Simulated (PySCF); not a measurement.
**As₂H₆: triplet, from a ethane-like start**

The task is one start of a wider search on As₂H₆: the triplet, from a ethane-like start. It is relaxed, tested by its Hessian and followed downhill if it is a saddle.

Program: PySCF 2.14.0. Level of theory: PBE0, basis As def2-TZVP, H def2-TZVP, no relativity, density fitting. These are calculated values, not measurements.

## Step 1: The starting structure

8 atoms, charge 0, spin multiplicity 3.

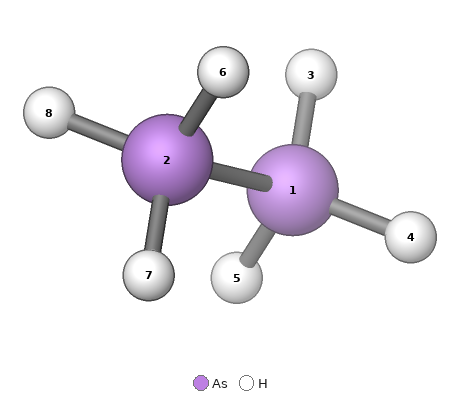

Start geometry, drawn with arsenic purple, hydrogen white; atoms are numbered from 1 in the order of the file.

Z-matrix (Å, degrees; charge 0 multiplicity 3):
```
As
As 1 2.4200
H  1 1.5294 2 109.89
H  1 1.5294 2 109.89 3 120.00
H  1 1.5294 2 109.89 3 -120.00
H  2 1.5294 1 109.89 3 -60.00
H  2 1.5294 1 109.89 3 180.00
H  2 1.5294 1 109.89 3 60.00
```

## Step 2: The SCF at the typed geometry

The steps below are one call of a driver around PySCF. For each, scf.py gives the equivalent set-up of the SCF; relaxations use the driver's own optimiser. After this first run the driver tries any further starts and a stability analysis.

The input, scf.py:

```python
from pyscf import gto, scf, dft
mol = gto.M(atom='''
As     0.000000     0.000000     1.210000
As     0.000000     0.000000    -1.210000
H      1.438200     0.000000     1.730200
H     -0.719100     1.245500     1.730200
H     -0.719100    -1.245500     1.730200
H      0.719100     1.245500    -1.730200
H     -1.438200     0.000000    -1.730200
H      0.719100    -1.245500    -1.730200''',
    basis={'As': 'def2-TZVP', 'H': 'def2-TZVP'},
    charge=0, spin=2)
mf = dft.UKS(mol, xc='PBE0')
mf.grids.atom_grid = (50, 194)
aux = {'As': 'def2-universal-JKFIT', 'H': 'def2-universal-JKFIT'}
mf = mf.density_fit(auxbasis=aux)
mf.conv_tol = 1e-08
mf.diis_space = 10
mf.max_cycle = 60
mf.init_guess = 'minao'
mf.verbose = 4
mf.kernel()
```

Started as:

```bash
> OMP_NUM_THREADS=4 python axn.py task.json out
```

What it wrote:

```text
init E= -4473.25364291745
[... the frontier-level lines of each cycle are left out ...]
cycle= 1 E= -4474.531449444  delta_E= -1.28  |g|= 0.363  |ddm|= 4.59
cycle= 2 E= -4474.53511588616  delta_E= -0.00367  |g|= 0.333  |ddm|= 0.471
cycle= 3 E= -4474.54884194858  delta_E= -0.0137  |g|= 0.0201  |ddm|= 0.299
cycle= 4 E= -4474.54903190053  delta_E= -0.00019  |g|= 0.00861  |ddm|= 0.121
cycle= 5 E= -4474.54908098541  delta_E= -4.91e-05  |g|= 0.00154  |ddm|= 0.0312
cycle= 6 E= -4474.54908270294  delta_E= -1.72e-06  |g|= 0.00026  |ddm|= 0.00527
cycle= 7 E= -4474.54908295211  delta_E= -2.49e-07  |g|= 8.35e-05  |ddm|= 0.00471
cycle= 8 E= -4474.54908298265  delta_E= -3.05e-08  |g|= 2.46e-05  |ddm|= 0.00175
cycle= 9 E= -4474.54908298549  delta_E= -2.84e-09  |g|= 6.34e-06  |ddm|= 0.000597
Extra cycle  E= -4474.5490829856  delta_E= -1.04e-10  |g|= 2.95e-06  |ddm|= 2.71e-05
converged SCF energy = -4474.5490829856  <S^2> = 2.003097  2S+1 = 3.002064
```

This step, with its further starts and checks, needed 24 s of wall time on 4 threads of AMD EPYC 9R45 (Zen 5), shared host.

The starts that the driver tried:

```csv
start,energy (Eh)
the minimal-basis guess,-4474.549083
a thermally smeared density,-4474.549083
a smeared PBE density,-4474.549083
```

The first run landed in a state that is too high. Following the other starts and the instabilities gains 8.1 kJ/mol (-4474.55216 Eh), and the work goes on from there.

## Step 3: Relaxation: ethane-like start, triplet

The program finds D3d symmetry in the start, which this walk keeps. The walk stops when the largest gradient is under 0.0003 Eh/bohr and the energy has settled too.

Edit scf.py of step 2 so:

```diff
@@ -4,7 +4,7 @@
-As     0.000000     0.000000    -1.210000
-H      1.438200     0.000000     1.730200
-H     -0.719100     1.245500     1.730200
-H     -0.719100    -1.245500     1.730200
-H      0.719100     1.245500    -1.730200
-H     -1.438200     0.000000    -1.730200
-H      0.719100    -1.245500    -1.730200''',
+As    -0.000000    -0.000000    -1.210000
+H      1.438190     0.000000     1.730200
+H     -0.719095     1.245509     1.730200
+H     -0.719095    -1.245509     1.730200
+H      0.719095     1.245509    -1.730200
+H     -1.438190    -0.000000    -1.730200
+H      0.719095    -1.245509    -1.730200''',
@@ -20 +19,0 @@
-mf.init_guess = 'minao'
```

Energy and gradient, step by step:

```csv
step,energy (Eh),change (kJ/mol),largest symmetric gradient (Eh/bohr)
0,-4474.552156,0.00,0.02028
1,-4474.581231,-76.34,0.01270
2,-4474.597674,-119.51,0.01214
3,-4474.602327,-131.72,0.01129
4,-4474.603246,-134.14,0.00497
5,-4474.603362,-134.44,0.00095
6,-4474.603373,-134.47,0.00026
7,-4474.603375,-134.48,0.00012
```

The walk took 20 s.

Positions (Å) and forces (eV/Å) along the way, with the part that breaks the symmetry left in:

```
step 0
As   0.000   0.000   1.210   0.909   0.117  -0.125
As   0.000   0.000  -1.210  -0.908   0.107   0.125
H    1.438   0.000   1.730  -0.500   0.031   0.362
H   -0.719   1.246   1.730  -0.432  -0.102   1.358
H   -0.719  -1.246   1.730  -0.553  -0.051   1.409
H    0.719   1.246  -1.730   0.432  -0.096  -1.366
H   -1.438   0.000  -1.730   0.500   0.038  -0.362
H    0.719  -1.246  -1.730   0.553  -0.044  -1.400
step 1
As   0.000   0.000   1.239   0.778   0.004   0.110
As   0.000   0.000  -1.239  -0.778  -0.004  -0.110
H    1.404   0.000   1.881  -0.545  -0.002   0.003
H   -0.702   1.216   1.881  -0.348  -0.120   0.975
H   -0.702  -1.216   1.881  -0.349   0.115   0.982
H    0.702   1.216  -1.881   0.348  -0.115  -0.982
H   -1.404   0.000  -1.881   0.545   0.002  -0.003
H    0.702  -1.216  -1.881   0.349   0.120  -0.975
step 4
As   0.000   0.000   1.336   0.626   0.003   0.256
As   0.000   0.000  -1.336  -0.626  -0.003  -0.256
H    1.319   0.000   2.160  -0.360  -0.001  -0.617
H   -0.659   1.142   2.160  -0.283   0.003   0.266
H   -0.659  -1.142   2.160  -0.284  -0.006   0.271
H    0.659   1.142  -2.160   0.284   0.006  -0.271
H   -1.319   0.000  -2.160   0.360   0.001   0.617
H    0.659  -1.142  -2.160   0.283  -0.003  -0.266
step 7
As   0.000   0.000   1.353   0.648   0.003  -0.006
As   0.000   0.000  -1.353  -0.648  -0.003   0.006
H    1.319   0.000   2.170  -0.336  -0.001  -0.589
H   -0.660   1.143   2.170  -0.303   0.024   0.295
H   -0.660  -1.143   2.170  -0.303  -0.027   0.299
H    0.660   1.143  -2.170   0.303   0.027  -0.299
H   -1.319   0.000  -2.170   0.336   0.001   0.589
H    0.660  -1.143  -2.170   0.303  -0.024  -0.295
```

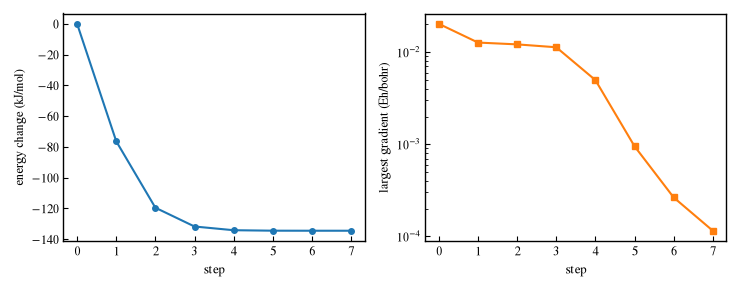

Energy and largest gradient along the walk.

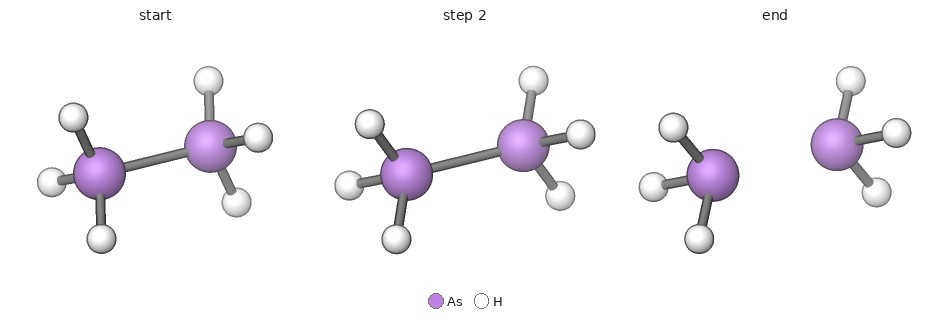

The geometry along the walk, at one scale.

It settles in D3d symmetry, 134.5 kJ/mol below the start, after 7 steps: As–As 2.706 Å, As–H 1.552 Å (×6); As–As–H 121.8° (×6), H–As–H 94.8° (×6). A gradient of 0.0126 Eh/bohr that breaks the symmetry is left: this electronic state wants a lower symmetry.

## Step 4: Relaxing without the symmetry constraint

The geometry is nudged along the force that breaks the symmetry.

The program finds C2h symmetry in the start, which may break.

Edit scf.py of step 3 so:

```diff
@@ -3,8 +3,8 @@
-As     0.000000     0.000000     1.210000
-As    -0.000000    -0.000000    -1.210000
-H      1.438190     0.000000     1.730200
-H     -0.719095     1.245509     1.730200
-H     -0.719095    -1.245509     1.730200
-H      0.719095     1.245509    -1.730200
-H     -1.438190    -0.000000    -1.730200
-H      0.719095    -1.245509    -1.730200''',
+As     0.050000     0.000000     1.352641
+As    -0.050000    -0.000000    -1.352641
+H      1.293126     0.000004     2.123923
+H     -0.683199     1.144489     2.192849
+H     -0.683193    -1.144493     2.192849
+H      0.683193     1.144493    -2.192849
+H     -1.293126    -0.000004    -2.123923
+H      0.683199    -1.144489    -2.192849''',
```

The optimiser's trace:

```csv
step,energy (Eh),change (kJ/mol),largest gradient (Eh/bohr)
0,-4474.602242,0.00,0.03168
1,-4474.607910,-14.88,0.01407
2,-4474.612951,-28.12,0.01588
3,-4474.615643,-35.18,0.01842
4,-4474.620210,-47.17,0.00718
5,-4474.621348,-50.16,0.00300
6,-4474.621423,-50.36,0.00089
7,-4474.621430,-50.38,0.00041
8,-4474.621432,-50.38,0.00014
```

The walk took 25 s.

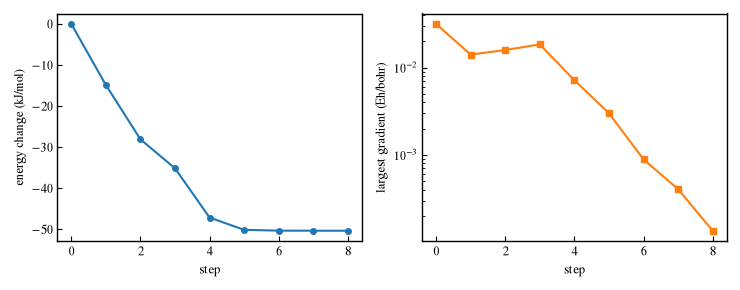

Energy and largest gradient along the walk.

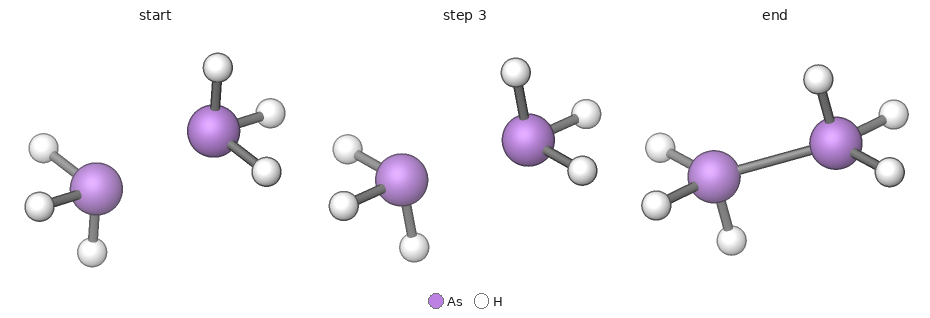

The geometry along the walk, at one scale.

It settles in C2h symmetry, 50.4 kJ/mol below the start, after 8 steps: As–As 2.555 Å, As–H 1.503 Å (×2), As–H 1.581 Å (×4); As–As–H 95.4° (×2), As–As–H 131.9° (×4), H–As–H 91.0° (×2), H–As–H 98.7° (×4).

## Step 5: Frequencies

On the finer grid the gradient is checked again; gradients at displacements of ±0.02 bohr then give force constants and infrared intensities.

Edit scf.py of step 4 so:

```diff
@@ -3,8 +3,8 @@
-As     0.050000     0.000000     1.352641
-As    -0.050000    -0.000000    -1.352641
-H      1.293126     0.000004     2.123923
-H     -0.683199     1.144489     2.192849
-H     -0.683193    -1.144493     2.192849
-H      0.683193     1.144493    -2.192849
-H     -1.293126    -0.000004    -2.123923
-H      0.683199    -1.144489    -2.192849''',
+As    -0.216053     0.000003     1.258889
+As     0.216053    -0.000003    -1.258889
+H      1.234640     0.000010     1.652699
+H     -0.728993     1.126869     2.241439
+H     -0.728984    -1.126862     2.241445
+H      0.728984     1.126862    -2.241445
+H     -1.234640    -0.000010    -1.652699
+H      0.728993    -1.126869    -2.241439''',
@@ -14 +14 @@
-mf.grids.atom_grid = (50, 194)
+mf.grids.atom_grid = (75, 302)
@@ -17 +17 @@
-mf.conv_tol = 1e-08
+mf.conv_tol = 1e-10
```

The driver hands on the density of the step before, so the log starts near convergence.

SCF at the final geometry:

```text
init E= -4474.62139306595
[... the frontier-level lines of each cycle are left out ...]
cycle= 1 E= -4474.62139306594  delta_E= 1.09e-11  |g|= 1.17e-06  |ddm|= 2.97e-06
Extra cycle  E= -4474.62139306595  delta_E= -7.28e-12  |g|= 1.36e-06  |ddm|= 3.66e-06
converged SCF energy = -4474.62139306595  <S^2> = 2.0107191  2S+1 = 3.0071376
```

The whole step took 2.3 min.

Geometry: C2h; As–As 2.555 Å, As–H 1.503 Å (×2), As–H 1.581 Å (×4); As–As–H 95.4° (×2), As–As–H 131.9° (×4), H–As–H 90.9° (×2), H–As–H 98.6° (×4).

Modes, for the most abundant isotopes:

| symmetry | ω (cm⁻¹) | IR (km/mol) |
| --- | --- | --- |
| au | 122i | 60.5 |
| au | 194 | 0.0 |
| ag | 204 | 0.0 |
| bu | 315 | 18.6 |
| bg | 493 | 0.0 |
| ag | 503 | 0.0 |
| au | 660 | 19.0 |
| bg | 746 | 0.0 |
| bu | 823 | 46.9 |
| ag | 926 | 0.0 |
| bu | 943 | 1033 |
| ag | 1045 | 0.0 |
| au | 1368 | 948 |
| bu | 1691 | 2208 |
| bg | 1749 | 0.0 |
| ag | 1900 | 0.0 |
| ag | 2307 | 0.0 |
| bu | 2313 | 57.1 |

With 1 mode imaginary (up to 122i cm⁻¹) this point is a saddle.

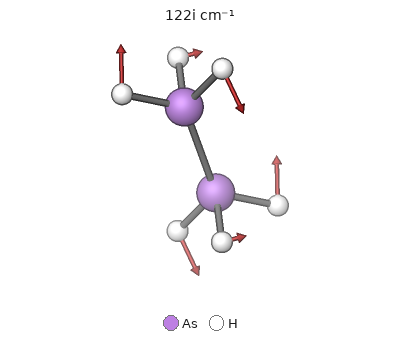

The imaginary mode, as arrows.

Constants and moments:

| Property | Result |
| --- | --- |
| Dipole moment | 0.00 D |
| Highest occupied level | -3.10 eV |
| Lowest empty level | -3.19 eV |
| Rotational constants | 1.67, 0.0612, 0.06117 cm⁻¹ |
| Zero-point energy (real modes) | 108.7 kJ/mol |
| Principal polarisabilities | 54.7, 66.3, 152.6 bohr³ |
| Atomisation energy without zero-point energy | 1410 kJ/mol |
| Principal traceless quadrupole moments about the centre of mass | -2.40, -1.93, 4.33 D Å |
| Spin squared ⟨S²⟩ | 2.011 |

Populations by atom (charges in e):

```csv
atom,Mulliken,Löwdin,polar tensor,spin (Mulliken),Mayer order to As1
As1,-0.13,0.09,0.93,0.58,–
As2,-0.13,0.09,0.93,0.58,0.92
H3,0.09,-0.01,-0.09,-0.03,0.94
"H4,5",0.02,-0.04,-0.42,0.22,0.77
"H6,8",0.02,-0.04,-0.42,0.22,0.06
H7,0.09,-0.01,-0.09,-0.03,0.01
```

Outer orbital energies (eV). α occupied: -17.57, -11.51, -11.29, -10.77, -10.26, -9.98, -6.05, -3.10; empty: 0.16, 0.33, 0.75, 0.92. β occupied: -45.81, -18.37, -17.12, -10.96, -10.77, -9.95, -9.50, -9.37; empty: -3.19, -0.40, 0.41, 1.01.

Mulliken populations on As1: s 7.67, p 15.17, d 10.27, f 0.01.

[end of part 1 of 2]
